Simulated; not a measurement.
Nb$_{2}$CCl$_{2}$ (slab)

Input file:

```
crystal:
  lattice:
    - [3.226, 0.0, 0.0]
    - [-1.613, 2.7937979526, 0.0]
    - [0.0, 0.0, 35.8890763664]
  atoms:
    - { symbol: Nb, position: [0.3333333333, 0.6666666667, 0.5022783921] }
    - { symbol: Nb, position: [0.6666666667, 0.3333333333, 0.4450850801] }
    - { symbol: C, position: [0.0, 0.0, 0.4736817361] }
    - { symbol: Cl, position: [0.6666666667, 0.3333333333, 0.5497773138] }
    - { symbol: Cl, position: [0.3333333333, 0.6666666667, 0.3975861584] }
  periodic: [true, true, false]
basis:
  ecutwfc: 420
kpoints:
  mp_grid: { grid: [12, 12, 1] }
hamiltonian:
  xc: pbe
  dispersion: d3bj
scf:
  occupations: { method: gaussian, width: 0.1 }
output:
  forces: true
  stress: true
  eigenvalues: true
  write_density: true
  write_potential: true
  elf: true
  volumetric_format: npy
```

Command:

```sh
dft run input.yaml --threads 1 --pin off --max-ram 3072MiB --backend cpu --events-out ev --progress --plain --runs-dir out
```

Not relaxed (largest force 1.3 eV/Å).

Method: DFT PBE+D3(BJ), scalar-relativistic, plane waves, PAW.

The density is the valence pseudo-density of a PAW calculation; it isn't the true density close to the nuclei.

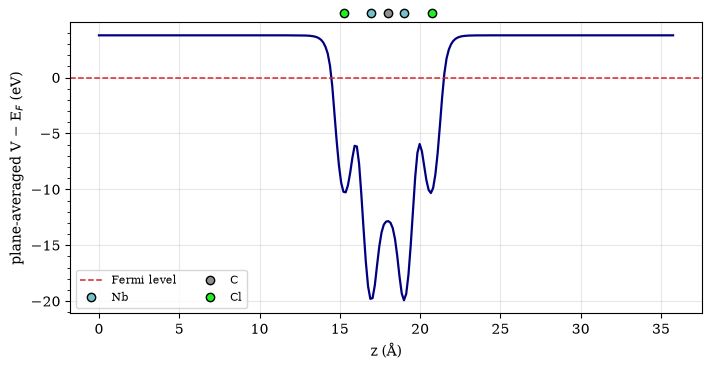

Figure 1. Plane average of the electrostatic potential energy of an electron across the slab. Circles mark the heights of the atoms.

Question: Read off the work function of this surface.

Answer: The potential is flat in the vacuum, 3.78 eV above the Fermi level; this is the work function, the same on both faces.

Question: What are the slab's thickness and the vacuum gap?

Answer: The outermost nuclei are 5.5 Å apart, in 5 atomic planes; the vacuum between periodic images is 30.4 Å wide.

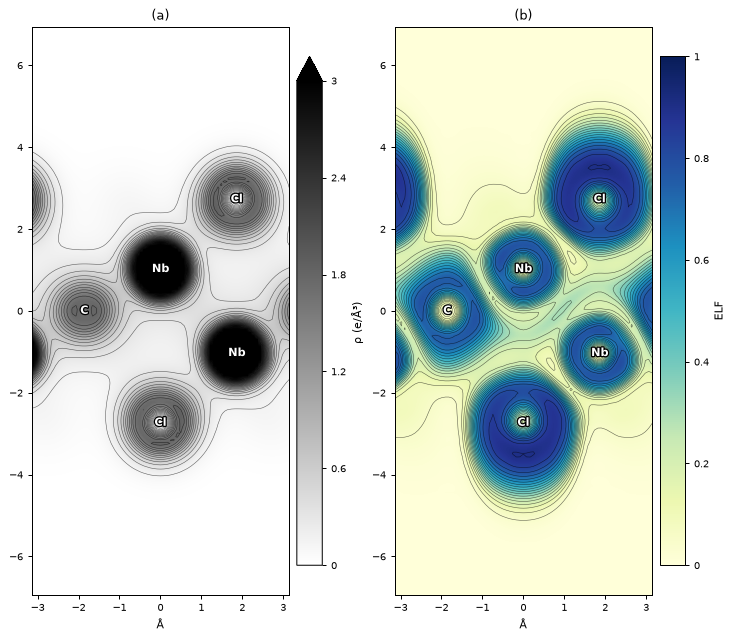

Figure 2. (a) valence pseudo-density; (b) ELF on the (110) plane of the calculation cell, a cut from vacuum to vacuum.

Question: Describe what can be read from this map.

Answer: The section cuts through Nb, C and Cl sites.
Nb–C (2.13 Å): the density is about 0.68 e/Å³ at the midpoint; the ELF peaks at about 0.75 in the valence shell of C, 0.6 Å from its nucleus, and is about 0.20 at the midpoint.
Nb–Cl (2.52 Å): ρ is about 0.4 e/Å³ halfway; the ELF peaks at about 0.85 in the valence shell of Cl, 0.8 Å from its nucleus, and is about 0.25 at the midpoint (no shared electron pair shows on this line).
Nb–Nb (2.77 Å): the density is about 0.38 e/Å³ at the midpoint; the ELF is about 0.30 at the midpoint.
The density dies away to nearly zero in the vacuum.
The features right at Nb lie inside the PAW spheres, where the map follows smoothed inner orbitals and isn't to be read closely.

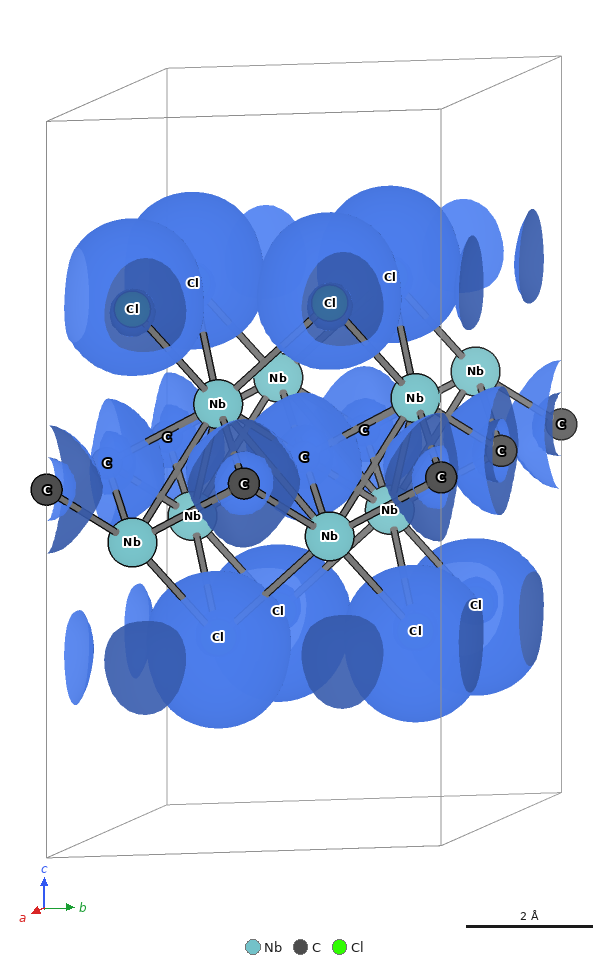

Figure 3. Isosurface of the ELF at 0.65 (blue), seen slightly off an axis. Only the valence region is drawn (cores and ρ < 0.01 e/Å³ removed). Sticks mark near contacts.

Question: Where are the electrons localised?

Answer: At this value the surface marks out one region wrapped around C (its valence shell) and two regions wrapped around Cl (the valence shell of each), counted in one cell of 5 atoms. Counts are for one cell; the picture repeats the cell along the surface.

Question: Metal or insulator at this level of theory?

Answer: It is gapless in this calculation (a metal or semimetal).

Cost: the PBE+D3(BJ) single point behind this (5 atoms in its input) took 19 s of wall time on one thread of Arm Neoverse V1, with a peak memory of 0.53 GiB. The host was shared, so the time is rough. The program was a development build.
